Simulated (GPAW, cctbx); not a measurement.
# Structure factors of ZnAu by PBE, LDA, RPBE and r²SCAN

ZnAu, cubic, space group Pm3̄m (No. 221); a = 3.191 Å. The same cell was run with PBE, LDA, RPBE and r²SCAN in GPAW, and the bars show how far three structure factors of the conventional cell lie from those by PBE. The geometry is the one relaxed with PBE. Core electrons are frozen as in free atoms, for r²SCAN as in those by PBE.

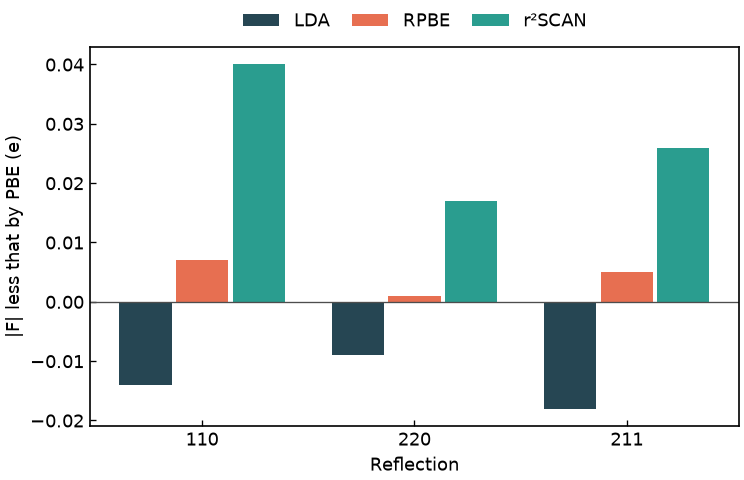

```
functional  F(110) (e)  F(220) (e)  F(211) (e)
       PBE      88.585      66.148      71.497
       LDA      88.571      66.139      71.479
      RPBE      88.592      66.149      71.502
    r²SCAN      88.625      66.165      71.523
```

The largest difference is 0.040 e, by r²SCAN on 110. For comparison, bonding itself changes |F| of 110 by −0.267 e with PBE, so the choice of functional is a small correction to it. The run says nothing on whether this crystal structure is the stable one.

Unless a measurement is named, the values are calculated.

Run times and hardware (ZnAu), on shared hosts:

| program | run | level | atoms | k-mesh | cutoff | hardware | runs | wall time |
| --- | --- | --- | --- | --- | --- | --- | --- | --- |
| GPAW | SCF and density | PBE | 2 | 7×7×7 | 450 eV | 4 MPI ranks of Arm Neoverse V1 | 1 | 5.2 s |
| cctbx | structure factors | – | – | – | – | 1 thread of Arm Neoverse V1 | 3 | 0.26 to 0.29 s each |
| GPAW | SCF and density | LDA | 2 | 7×7×7 | 450 eV | 4 MPI ranks of Arm Neoverse V1 | 1 | 5 s |
| GPAW | SCF and density | RPBE | 2 | 7×7×7 | 450 eV | 4 MPI ranks of Arm Neoverse V1 | 1 | 5.3 s |
| GPAW | SCF and density | r2SCAN | 2 | 7×7×7 | 450 eV | 4 MPI ranks of Arm Neoverse V1 | 1 | 8.3 s |

Each time is that of one step. Some steps read the files of earlier runs, which need not all be listed here.
